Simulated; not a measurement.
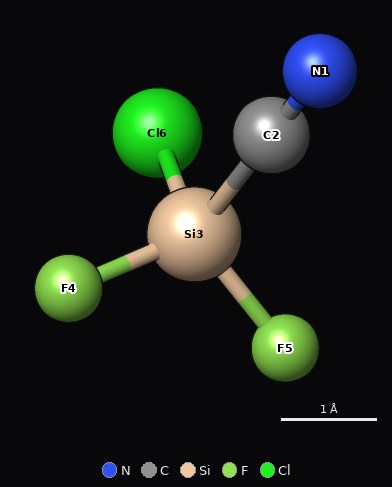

Figure 1. The structure as given in the input (ball-and-stick view, seen at an oblique angle; atoms are numbered from 1 in the order of the input). Bond lengths as drawn: Cl–Si 2.00 Å, C–N 1.15 Å, C–Si 1.83 Å and F–Si 1.57 Å.

**Single-point calculation, with input and output: CClF$_{2}$NSi**

CClF$_{2}$NSi, computed with wB97M-V/cc-pVDZ, RKS.

The geometry comes from this level: PBE0-D4/def2-TZVP.

Input:
```yaml
crystal:
  periodic: [false, false, false]
  atoms:
    - {symbol: N, position_ang: [1.925400, -1.092200, 1.077400]}
    - {symbol: C, position_ang: [1.030100, -0.609300, 0.540000]}
    - {symbol: Si, position_ang: [-0.394400, 0.176700, -0.290300]}
    - {symbol: F, position_ang: [-1.487900, -0.920300, -0.527700]}
    - {symbol: F, position_ang: [0.087600, 0.719200, -1.679000]}
    - {symbol: Cl, position_ang: [-1.118900, 1.661900, 0.833400]}
basis:
  gaussian: {orbitals: cc-pVDZ}
hamiltonian: {xc: {name: wB97M-V}}
output: {orbitals: {seedname: orbitals}}
accuracy: high
```

Launched with:
```bash
dft run run.yaml --threads 1 --pin off --max-ram 3480MiB --events-out events.jsonl --progress --plain --runs-dir runs
```

Output:
```
Functional definition: wB97M-V
  name "wB97M-V"
  parameter omega = 0.3/bohr
  parameter cx = 0.15
  parameter cx01 = 1.007
  parameter cx10 = 0.259
  parameter css00 = 0.443
  parameter css04 = -1.437
  parameter css10 = -4.535
  parameter css20 = -3.390
  parameter css43 = 4.278
  parameter cos00 = 1.000
  parameter cos10 = 1.358
  parameter cos20 = 2.924
  parameter cos21 = -8.812
  parameter cos60 = -1.390
  parameter cos61 = 9.142
  parameter b = 6.0
  parameter c = 0.01
  gx(w, u) = 1 - cx + cx01*u + cx10*w
  gss(w, u) = css00 + css04*u^4 + css10*w + css20*w^2 + css43*w^4*u^3
  gos(w, u) = cos00 + cos10*w + (cos20 + cos21*u)*w^2 + (cos60 + cos61*u)*w^6
  exchange = spin_sum(e_x_unif_sr(omega)*gx(b97_w, b97_u_x)) + cx*exact_x_sr(omega) + exact_x_lr(omega)
  correlation = spin_sum(e_c_pw_mod_same_spin*gss(b97_w, b97_u_same))
      + integral(e_c_pw_mod_opposite_spin*gos(b97_w_opposite, b97_u_opposite)) + vv10(b, c)
1986 factors; integrals over basis functions are off by at most 3.1e-9 eV
349 factors; integrals over basis functions are off by at most 2.2e-9 eV
mean field evaluation 1: about -28357.7023 eV, gradient 4.9e1 eV
mean field evaluation 2: about -28355.7158 eV, gradient 6.1e1 eV
mean field evaluation 4: about -28362.3483 eV, gradient 3.0e0 eV
mean field evaluation 8: about -28362.5018 eV, gradient 2.3e-1 eV
mean field evaluation 16: about -28362.5020 eV, gradient 3.5e-5 eV
mean field -28362.50195127 eV, -1042.3027219149 hartree, gradient 9.2e-8 eV, S^2 0.000000; 0 other end points of the search recorded, 0 dependent functions left out
reference -28362.50195492 eV, -1042.3027220489 hartree; 31, 31 occupied and 61, 61 virtual orbitals, 1986 factors
Total energy: -28362.50195492 eV, -1042.3027220489 hartree
```

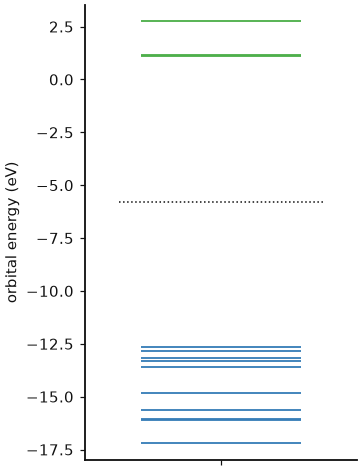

Figure 2. Orbital energies near the frontier; the dotted line parts filled from empty levels, and levels within 0.02 eV of each other stand side by side. Highest filled −12.66 eV, lowest empty 1.09 eV, 13.75 eV apart.

Key numbers:

| quantity | value |
| --- | --- |
| outcome | converged |
| total energy | −1042.302722 hartree |
| basis functions | 92 |
| SCF solution under orbital rotations | stable |
| HOMO | −12.66 eV |
| LUMO | 1.09 eV |
| hardware | 1 thread of Arm Neoverse V1, 24 GiB of memory available, shared host |
| wall time | 83 s |
| peak memory | 0.62 GiB |
